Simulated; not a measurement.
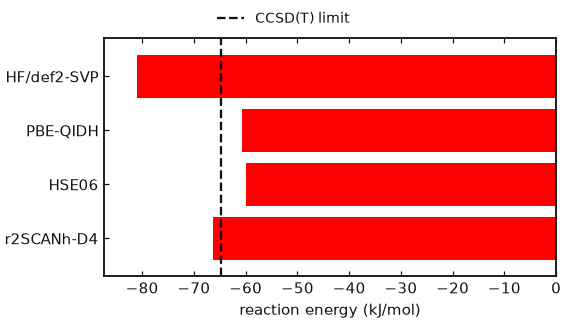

Electronic reaction energy of AlH₂S₂Cl ([SH][Al]([SH])[Cl]) + HF (F) → AlHSClF ([F][Al]([SH])[Cl]) + H₂S (S) (SMILES in brackets) at several levels (functionals in def2-TZVPP unless a basis is named), isolated molecules at PBE0-D4 triple-zeta geometries, minima by their frequencies, no zero-point or thermal terms. The line is frozen-core CCSD(T) at the basis limit (MP2 extrapolated from triple and quadruple zeta, plus CCSD(T) less MP2 in a smaller set). PBE-QIDH holds a correlation term that converges slowly with the basis, so part of the distance to the limit is basis error. No dispersion term is added to PBE-QIDH and HSE06. The distance of HF/def2-SVP to the limit includes basis error.

Q: What do zero-point energy and temperature add?

A: Zero-point change −3.2 kJ/mol; at 298.15 K and 1 bar the CCSD(T) limit plus thermal terms gives an enthalpy of reaction of −69.5 and a free energy of −73.5 kJ/mol (harmonic PBE0-D4 modes, ideal gas).

Q: Which level comes closest to the line (CCSD(T) limit), and which misses most?

A: Closest r2SCANh-D4 (−66.2 kJ/mol), against −64.8 kJ/mol; farthest HF/def2-SVP (−80.9 kJ/mol).
